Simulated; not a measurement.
## What a change does: single-point calculation on ZnHClO

System: ZnHClO, SMILES [OH][Zn][Cl].
Method of run 1: RKS wB97M-V/def2-SVP.

The geometry comes from this level: PBE0-D4/def2-TZVP. Text and figures count atoms from 1; the logs count them from 0 in places.

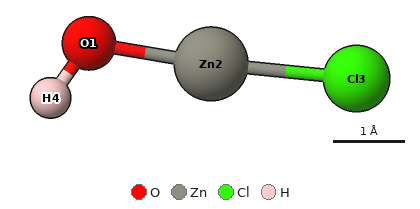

Figure 1. The input geometry (ball-and-stick view, seen on its broad side; atoms are numbered from 1 in the order of the input). Sticks mark near contacts. Bond lengths as drawn: Cl–Zn 2.08 Å, H–O 0.96 Å and O–Zn 1.77 Å.

**Input file, run 1**
```yaml
crystal:
  periodic: [false, false, false]
  atoms:
    - {symbol: O, position_ang: [-0.716009, 0.885443, -0.620729]}
    - {symbol: Zn, position_ang: [0.441337, -0.155457, 0.214331]}
    - {symbol: Cl, position_ang: [1.897245, -1.276547, 1.196122]}
    - {symbol: H, position_ang: [-1.567074, 0.486261, -0.810025]}
basis:
  gaussian: {orbitals: def2-SVP}
hamiltonian: {xc: {name: wB97M-V}}
output: {orbitals: {seedname: orbitals}}
```

Hardware: 2 CPU threads, shared host.

**Output (run 1)**
```
Functional definition: wB97M-V
  parameter omega = 0.3/bohr
  parameter cx = 0.15
  parameter cx01 = 1.007
  parameter cx10 = 0.259
  parameter css00 = 0.443
  parameter css04 = -1.437
  parameter css10 = -4.535
  parameter css20 = -3.390
  parameter css43 = 4.278
  parameter cos00 = 1.000
  parameter cos10 = 1.358
  parameter cos20 = 2.924
  parameter cos21 = -8.812
  parameter cos60 = -1.390
  parameter cos61 = 9.142
  parameter b = 6.0
  parameter c = 0.01
  gx(w, u) = 1 - cx + cx01*u + cx10*w
  gss(w, u) = css00 + css04*u^4 + css10*w + css20*w^2 + css43*w^4*u^3
  gos(w, u) = cos00 + cos10*w + (cos20 + cos21*u)*w^2 + (cos60 + cos61*u)*w^6
  exchange = spin_sum(e_x_unif_sr(omega)*gx(b97_w, b97_u_x)) + cx*exact_x_sr(omega) + exact_x_lr(omega)
  correlation = spin_sum(e_c_pw_mod_same_spin*gss(b97_w, b97_u_same))
      + integral(e_c_pw_mod_opposite_spin*gos(b97_w_opposite, b97_u_opposite)) + vv10(b, c)
639 factors; integrals over basis functions are off by at most 7.9e-4 eV
117 factors; integrals over basis functions are off by at most 2.9e-5 eV
mean field evaluation 1: about -62985.9441 eV, gradient 5.4e1 eV
mean field evaluation 2: about -62983.2760 eV, gradient 6.9e1 eV
mean field evaluation 4: about -62991.0462 eV, gradient 1.4e0 eV
mean field evaluation 8: about -62991.1330 eV, gradient 3.8e-2 eV
mean field evaluation 16: about -62991.1330 eV, gradient 4.2e-5 eV
mean field -62991.13302918 eV, -2314.8814418988 hartree, gradient 4.2e-5 eV, S^2 0.000000; 0 other end points of the search recorded, 0 dependent functions left out
reference -62991.13307659 eV, -2314.8814436412 hartree; 28, 28 occupied and 40, 40 virtual orbitals, 639 factors
Total energy: -62991.13307659 eV, -2314.8814436412 hartree
```

Run 2 used a changed input.

**The two runs side by side**

| quantity | run 1 | run 2 |
| --- | --- | --- |
| outcome | converged | converged |
| total energy (hartree) | −2314.881444 | −2315.465971 |
| HOMO (eV) | −10.43 | −11.08 |
| LUMO (eV) | 0.53 | 0.03 |
| basis functions | 68 | 257 |
| wall time (shared host) | 3.4 s | 10 s |

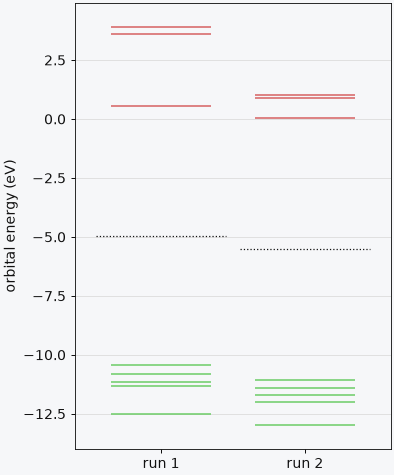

Figure 2. The five highest filled and three lowest empty orbital energies of the two runs; the dotted lines part filled from empty levels. The HOMO–LUMO gap is 10.96 eV in run 1 and 11.11 eV in run 2.

What was changed in the input?

The change (lines with − go, lines with + come):
```diff
-  gaussian: {orbitals: def2-SVP}
+  gaussian: {orbitals: "def2-QZVPP.json"}
```

The total energy of run 2 is 366.8 kcal/mol lower, which measures the change of settings and not a stability. The HOMO goes from −10.43 to −11.08 eV. The LUMO goes from 0.53 to 0.03 eV. The basis functions go from 68 to 257.

**Output (run 2)**
```
Functional definition: wB97M-V
  parameter omega = 0.3/bohr
  parameter cx = 0.15
  parameter cx01 = 1.007
  parameter cx10 = 0.259
  parameter css00 = 0.443
  parameter css04 = -1.437
  parameter css10 = -4.535
  parameter css20 = -3.390
  parameter css43 = 4.278
  parameter cos00 = 1.000
  parameter cos10 = 1.358
  parameter cos20 = 2.924
  parameter cos21 = -8.812
  parameter cos60 = -1.390
  parameter cos61 = 9.142
  parameter b = 6.0
  parameter c = 0.01
  gx(w, u) = 1 - cx + cx01*u + cx10*w
  gss(w, u) = css00 + css04*u^4 + css10*w + css20*w^2 + css43*w^4*u^3
  gos(w, u) = cos00 + cos10*w + (cos20 + cos21*u)*w^2 + (cos60 + cos61*u)*w^6
  exchange = spin_sum(e_x_unif_sr(omega)*gx(b97_w, b97_u_x)) + cx*exact_x_sr(omega) + exact_x_lr(omega)
  correlation = spin_sum(e_c_pw_mod_same_spin*gss(b97_w, b97_u_same))
      + integral(e_c_pw_mod_opposite_spin*gos(b97_w_opposite, b97_u_opposite)) + vv10(b, c)
1205 factors; their error is unknown
190 factors; integrals over basis functions are off by at most 4.7e-5 eV
mean field evaluation 1: about -63001.2019 eV, gradient 6.2e1 eV
mean field evaluation 2: about -62994.9966 eV, gradient 9.5e1 eV
mean field evaluation 4: about -63006.9678 eV, gradient 3.0e0 eV
mean field evaluation 8: about -63006.9805 eV, gradient 5.4e-2 eV
mean field evaluation 16: about -63007.0388 eV, gradient 4.0e-5 eV
mean field -63007.03881417 eV, -2315.4659687160 hartree, gradient 4.0e-5 eV, S^2 0.000000; 0 other end points of the search recorded, 0 dependent functions left out
reference -63007.03886581 eV, -2315.4659706138 hartree; 28, 28 occupied and 229, 229 virtual orbitals, 1205 factors
Total energy: -63007.03886581 eV, -2315.4659706138 hartree
```
